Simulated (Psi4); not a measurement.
**BH (SMILES [BH]) at PBE0/def2-TZVPPD**

What is the vertical singlet–triplet gap of BH at PBE0/def2-TZVPPD? 

Program for the calculation: Psi4 1.11.

1 further run of the same task is left out (set aside as unsound or not needed).

## (1) Starting point

BH: 2 atoms, total charge 0, spin state singlet. SMILES: `[BH]`. Geometry: the measured bond length.

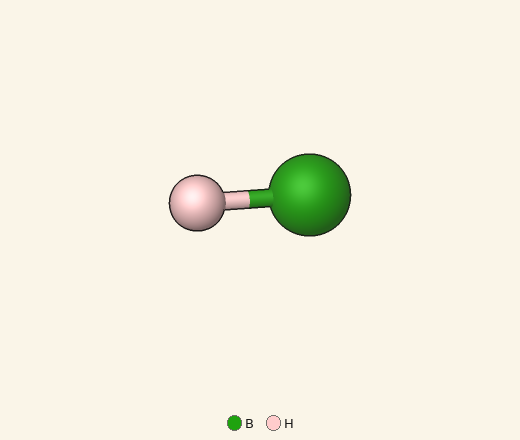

Viewed from a chosen angle; boron green, hydrogen pink.

## (2) Energy and forces at PBE0/def2-TZVPPD

Input file bh.json:

```json
{
 "schema_name": "qcschema_input",
 "schema_version": 1,
 "molecule": {
  "schema_name": "qcschema_molecule",
  "schema_version": 2,
  "symbols": ["B", "H"],
  "geometry": [0.0, 0.0, 0.0, 0.0, 0.0, 2.32889848],
  "molecular_charge": 0,
  "molecular_multiplicity": 1,
  "fix_symmetry": "c1",
  "fix_com": true,
  "fix_orientation": true
 },
 "driver": "gradient",
 "model": {
  "method": "pbe0",
  "basis": "def2-TZVPPD"
 },
 "keywords": {
  "puream": true,
  "e_convergence": 1e-09,
  "d_convergence": 1e-08,
  "scf_type": "pk",
  "dft_radial_points": 99,
  "dft_spherical_points": 590,
  "scf_properties": ["QUADRUPOLE", "MAYER_INDICES", "LOWDIN_CHARGES"]
 }
}
```

The run is started by

```console
psi4 --qcschema bh.json -n 1 --memory 1600MB
```

stdout:

```text
Psi4 1.11 release

gradient() will perform analytic gradient computation.

   => Loading Basis Set <=

    Name: DEF2-TZVPPD
    Role: ORBITAL
    Keyword: BASIS

         ---------------------------------------------------------
                                   SCF
                              RKS Reference
                        1 Threads,   1525 MiB Core
         ---------------------------------------------------------

  ==> Geometry <==

    Molecular point group: c1
    Full point group: C_inf_v

    Geometry (in Bohr), charge = 0, multiplicity = 1:

       Center              X                  Y                   Z               Mass
    ------------   -----------------  -----------------  -----------------  -----------------
         B            0.000000000000     0.000000000000     0.000000000000    11.009305360000
         H            0.000000000000     0.000000000000     2.328898480000     1.007825032230

  Running in c1 symmetry.

  Rotational constants: A = ************  B =     11.01306  C =     11.01306 [cm^-1]
  Rotational constants: A = ************  B = 330163.20964  C = 330163.20964 [MHz]
  Nuclear repulsion =    2.146937723107621

  Charge       = 0
  Multiplicity = 1
  Electrons    = 6
  Nalpha       = 3
  Nbeta        = 3

  ==> Algorithm <==

  SCF Algorithm Type is PK.
  DIIS enabled.
  MOM disabled.
  Fractional occupation disabled.
  Guess Type is SAD.
  Energy threshold   = 1.00e-09
  Density threshold  = 1.00e-08
  Integral threshold = 1.00e-12

  ==> Primary Basis <==

  Basis Set: DEF2-TZVPPD
    Blend: DEF2-TZVPPD
    Number of shells: 20
    Number of basis functions: 54
    Number of Cartesian functions: 61
    Spherical Harmonics?: true
    Max angular momentum: 3

  ==> DFT Potential <==

   => LibXC <=

    Version 7.1.2

   => Composite Functional: PBE0 <=

    PBE0 Hyb-GGA Exchange-Correlation Functional

    Deriv               =              1
    GGA                 =           TRUE
    Meta                =          FALSE

    Exchange Hybrid     =           TRUE
    MP2 Hybrid          =          FALSE

   => Exchange Functionals <=

    0.7500   Perdew, Burke & Ernzerhof

   => Exact (HF) Exchange <=

    0.2500               HF

   => Correlation Functionals <=

    1.0000   Perdew, Burke & Ernzerhof

   => LibXC Density Thresholds  <==

    XC_HYB_GGA_XC_PBEH:  1.00E-15

   => Molecular Quadrature <=

    Radial Scheme          =       TREUTLER
    Pruning Scheme         =           NONE
    Nuclear Scheme         =       TREUTLER

    Blocking Scheme        =         OCTREE
    BS radius alpha        =              1
    Pruning alpha          =              1
    Radial Points          =             99
    Spherical Points       =            590
    Total Points           =         114299
    Total Blocks           =            914
    Max Points             =            256
    Max Functions          =             54
    Weights Tolerance      =       1.00E-15

  ==> Integral Setup <==

  Using in-core PK algorithm.
   Calculation information:
      Number of atoms:                   2
      Number of AO shells:              20
      Number of primitives:             31
      Number of atomic orbitals:        61
      Number of basis functions:        54

      Integral cutoff                 1.00e-12
      Number of threads:                 1

  Performing in-core PK
  Using 2206710 doubles for integral storage.
  We computed 22155 shell quartets total.
  Whereas there are 22155 unique shell quartets.

  ==> DiskJK: Disk-Based J/K Matrices <==

    J tasked:                  Yes
    K tasked:                  Yes
    wK tasked:                  No
    Memory [MiB]:              967
    Schwarz Cutoff:          1E-12

  Cached 100.0% of DFT collocation blocks in 0.173 [GiB].

  Minimum eigenvalue in the overlap matrix is 1.0245430751E-03.
  Reciprocal condition number of the overlap matrix is 2.0743038695E-04.
    Using symmetric orthogonalization.

  ==> Pre-Iterations <==

  SCF Guess: Superposition of Atomic Densities via on-the-fly atomic UHF (no occupation information).

   -------------------------
    Irrep   Nso     Nmo
   -------------------------
     A         54      54
   -------------------------
    Total      54      54
   -------------------------

  ==> Iterations <==

                        Total Energy        Delta E     RMS |[F,P]|

   @RKS iter SAD:   -24.81164860307880   -2.48116e+01   0.00000e+00
   @RKS iter   1:   -25.23750508219631   -4.25856e-01   2.08351e-03 ADIIS/DIIS
   @RKS iter   2:   -25.24637336111823   -8.86828e-03   7.51113e-04 ADIIS/DIIS
   @RKS iter   3:   -25.24766115173690   -1.28779e-03   1.08816e-04 ADIIS/DIIS
   @RKS iter   4:   -25.24768899709499   -2.78454e-05   9.21045e-06 DIIS
   @RKS iter   5:   -25.24768916627555   -1.69181e-07   9.52883e-07 DIIS
   @RKS iter   6:   -25.24768916867392   -2.39836e-09   5.52046e-08 DIIS
   @RKS iter   7:   -25.24768916868299   -9.07363e-12   4.35661e-09 DIIS
  Energy and wave function converged.

  ==> Post-Iterations <==

   Electrons on quadrature grid:
      Ntotal   =    6.0000000011 ; deviation = 1.068e-09

    Orbital Energies [Eh]
    ---------------------

    Doubly Occupied:

       1A     -6.878430     2A     -0.498841     3A     -0.245261

    Virtual:

       4A     -0.086400     5A     -0.086400     6A      0.019423
       7A      0.088621     8A      0.118254     9A      0.127369
      10A      0.127369    11A      0.134927    12A      0.134927
      13A      0.157526    14A      0.157526    15A      0.206450
      16A      0.255326    17A      0.294488    18A      0.294488
      19A      0.352372    20A      0.482131    21A      0.528609
      22A      0.528609    23A      0.544692    24A      0.544692
      25A      0.754282    26A      0.906115    27A      0.908472
      28A      0.908472    29A      1.016652    30A      1.043776
      31A      1.043776    32A      1.390883    33A      1.687328
      34A      1.687328    35A      1.702329    36A      1.702329
      37A      1.883936    38A      1.883936    39A      1.887236
      40A      1.887236    41A      1.996976    42A      2.027024
      43A      2.027024    44A      2.459010    45A      2.914354
      46A      3.419692    47A      3.419692    48A      3.916184
      49A      3.916184    50A      4.187170    51A      4.187170
      52A      4.309275    53A      4.567512    54A     13.808592

    Final Occupation by Irrep:
              A
    DOCC [     3 ]
    NA   [     3 ]
    NB   [     3 ]

  @RKS Final Energy:   -25.24768916868299

   => Energetics <=

    Nuclear Repulsion Energy =              2.1469377231076212
    One-Electron Energy =                 -37.2360380675772902
    Two-Electron Energy =                  13.0549575993495903
    DFT Exchange-Correlation Energy =      -3.2135464235629074
    Empirical Dispersion Energy =           0.0000000000000000
    VV10 Nonlocal Energy =                  0.0000000000000000
    Total Energy =                        -25.2476891686829852

Computation Completed

Properties will be evaluated at   0.000000,   0.000000,   0.000000 [a0]

Properties computed using the SCF density matrix

 Multipole Moments:

 ------------------------------------------------------------------------------------
     Multipole            Electronic (a.u.)      Nuclear  (a.u.)        Total (a.u.)
 ------------------------------------------------------------------------------------

 L = 1.  Multiply by 2.5417464519 to convert [e a0] to [Debye]
 Dipole X            :         -0.0000000            0.0000000           -0.0000000
 Dipole Y            :         -0.0000000            0.0000000           -0.0000000
 Dipole Z            :         -1.7021524            2.3288985            0.6267461
 Magnitude           :                                                    0.6267461

 L = 2.  Multiply by 1.3450342976 to convert [e a0^2] to [Debye ang]
 Quadrupole XX       :         -5.0257544            0.0000000           -5.0257544
 Quadrupole XY       :         -0.0000000            0.0000000           -0.0000000
 Quadrupole XZ       :         -0.0000000            0.0000000           -0.0000000
 Quadrupole YY       :         -5.0257544            0.0000000           -5.0257544
 Quadrupole YZ       :         -0.0000000            0.0000000           -0.0000000
 Quadrupole ZZ       :        -12.6650462            5.4237681           -7.2412780
 Traceless XX        :          2.5464306           -1.8079227            0.7385079
 Traceless YY        :          2.5464306           -1.8079227            0.7385079
 Traceless ZZ        :         -5.0928612            3.6158454           -1.4770158

 ------------------------------------------------------------------------------------
  Lowdin Charges: (a.u.)
   Center  Symbol    Alpha    Beta     Spin     Total
       1     B     2.37729  2.37729  0.00000  0.24542
       2     H     0.62271  0.62271  0.00000 -0.24542

  Total alpha =  3.00000, Total beta =  3.00000, Total charge =  0.00000

  Mayer Bond Indices:

  Irrep: 1 Size: 2 x 2

                 1                   2

    1     0.00000000000000     1.01407372226444
    2     1.01407372226444     0.00000000000000

  Atomic Valences:

 #  #
 Irrep: 1
      1:    1.014073722264439
      2:    1.014073722264439

	total time  =          2 seconds =       0.03 minutes

         ------------------------------------------------------------
                                   SCF GRAD
         ------------------------------------------------------------

  ==> Geometry <==

    Molecular point group: c1
    Full point group: C_inf_v

    Geometry (in Bohr), charge = 0, multiplicity = 1:

       Center              X                  Y                   Z               Mass
    ------------   -----------------  -----------------  -----------------  -----------------
         B            0.000000000000     0.000000000000     0.000000000000    11.009305360000
         H            0.000000000000     0.000000000000     2.328898480000     1.007825032230

  Nuclear repulsion =    2.146937723107621

  ==> Basis Set <==

  Basis Set: DEF2-TZVPPD
    Blend: DEF2-TZVPPD
    Number of shells: 20
    Number of basis functions: 54
    Number of Cartesian functions: 61
    Spherical Harmonics?: true
    Max angular momentum: 3

  ==> DirectJKGrad: Integral-Direct SCF Gradients <==

    Gradient:                    1
    J tasked:                  Yes
    K tasked:                  Yes
    wK tasked:                  No
    Integrals threads:           1
    Schwarz Cutoff:          1E-12

  ==> DFT Potential <==

   => LibXC <=

    Version 7.1.2

   => Composite Functional: PBE0 <=

    PBE0 Hyb-GGA Exchange-Correlation Functional

    Deriv               =              1
    GGA                 =           TRUE
    Meta                =          FALSE

    Exchange Hybrid     =           TRUE
    MP2 Hybrid          =          FALSE

   => Exchange Functionals <=

    0.7500   Perdew, Burke & Ernzerhof

   => Exact (HF) Exchange <=

    0.2500               HF

   => Correlation Functionals <=

    1.0000   Perdew, Burke & Ernzerhof

   => LibXC Density Thresholds  <==

    XC_HYB_GGA_XC_PBEH:  1.00E-15

   => Molecular Quadrature <=

    Radial Scheme          =       TREUTLER
    Pruning Scheme         =           NONE
    Nuclear Scheme         =       TREUTLER

    Blocking Scheme        =         OCTREE
    BS radius alpha        =              1
    Pruning alpha          =              1
    Radial Points          =             99
    Spherical Points       =            590
    Total Points           =         114299
    Total Blocks           =            914
    Max Points             =            256
    Max Functions          =             54
    Weights Tolerance      =       1.00E-15

  -Total Gradient:
     Atom            X                  Y                   Z
    ------   -----------------  -----------------  -----------------
       1        0.000000000014     0.000000000001     0.002927820121
       2       -0.000000000014    -0.000000000001    -0.002927826662

	total time  =          1 seconds =       0.02 minutes

    Psi4 run time: 0:00:03.06
```

The result, in JSON:

```text
{
 "driver": "gradient",
 "model": {
  "method": "pbe0",
  "basis": "def2-TZVPPD"
 },
 "success": true,
 "return_result": [1.4171889032631302e-11, 1.0767251990126901e-12, 0.0029278201205665544, -1.422346380093621e-11, -1.09205976001168e-12, -0.0029278266622638494],
 "properties": {
  "calcinfo_nbasis": 54,
  "calcinfo_nmo": 54,
  "calcinfo_nalpha": 3,
  "calcinfo_nbeta": 3,
  "calcinfo_natom": 2,
  "nuclear_repulsion_energy": 2.146937723107621,
  "return_energy": -25.24768916868299,
  "return_gradient": [1.4171889032631302e-11, 1.0767251990126901e-12, 0.0029278201205665544, -1.422346380093621e-11, -1.09205976001168e-12, -0.0029278266622638494],
  "scf_one_electron_energy": -37.23603806757729,
  "scf_two_electron_energy": 13.05495759934959,
  "scf_xc_energy": -3.2135464235629074,
  "scf_dipole_moment": [-2.524486431803885e-10, -1.9394438723630554e-11, 0.6267460798614328],
  "scf_total_energy": -25.24768916868299,
  "scf_total_gradient": [1.4171889032631302e-11, 1.0767251990126901e-12, 0.0029278201205665544, -1.422346380093621e-11, -1.09205976001168e-12, -0.0029278266622638494],
  "scf_iterations": 7
 }
}
```

Wall time 4.2 s (1 thread of AMD EPYC 7R43 (Zen 3), shared host); peak memory 0.4 GiB.

(Continued in part 2 of 2.)
